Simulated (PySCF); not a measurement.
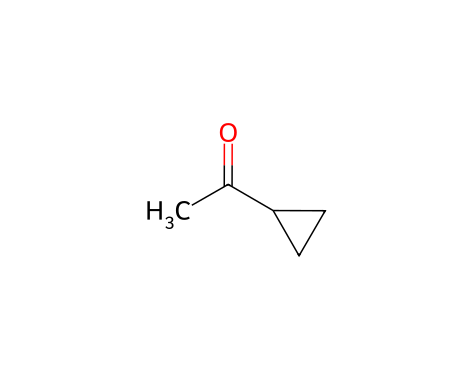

The drawing above gives the connectivity. The geometry was computed by an optimisation with PBE0-D3(BJ)/def2-SVP. No frequency run is at hand to confirm it as a minimum.

What does the molecule look like in three dimensions?

The molecule is C₅H₈O. Its SMILES string is `CC(=O)C1CC1`. Independent rings (smallest set): 1 of 3 members. Among its groups: ketone. The point group is Cs. Coordination, clear cases only: 1 C tetrahedral; 1 C trigonal planar.

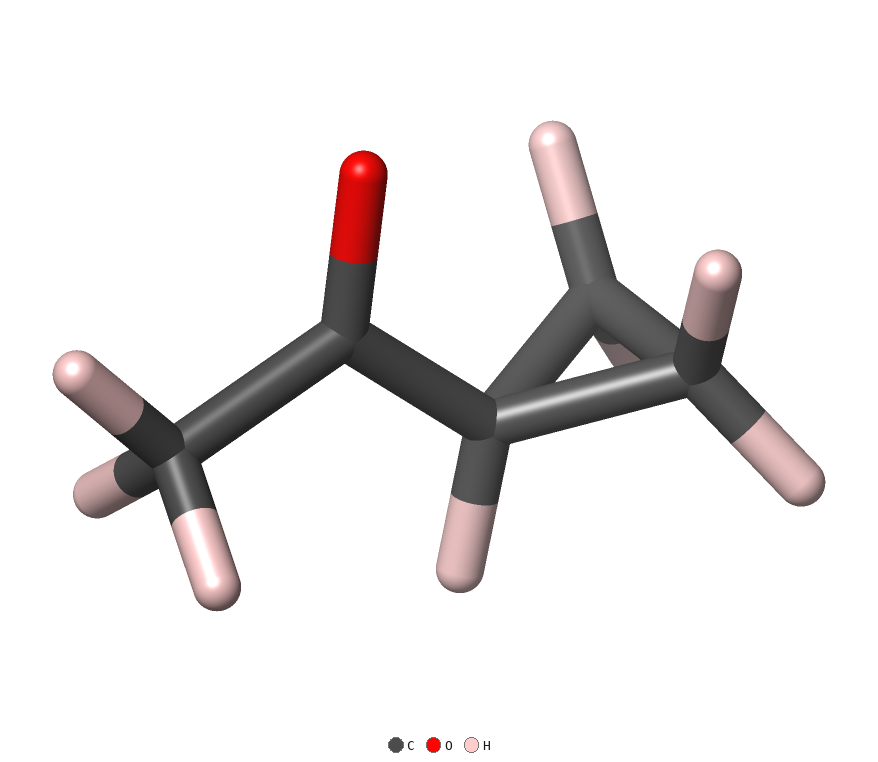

Time and hardware: the PBE0-D3(BJ)/def2-SVP geometry optimisation behind this (14 atoms in its input) took 25 s of wall time on one thread (processor not recorded).
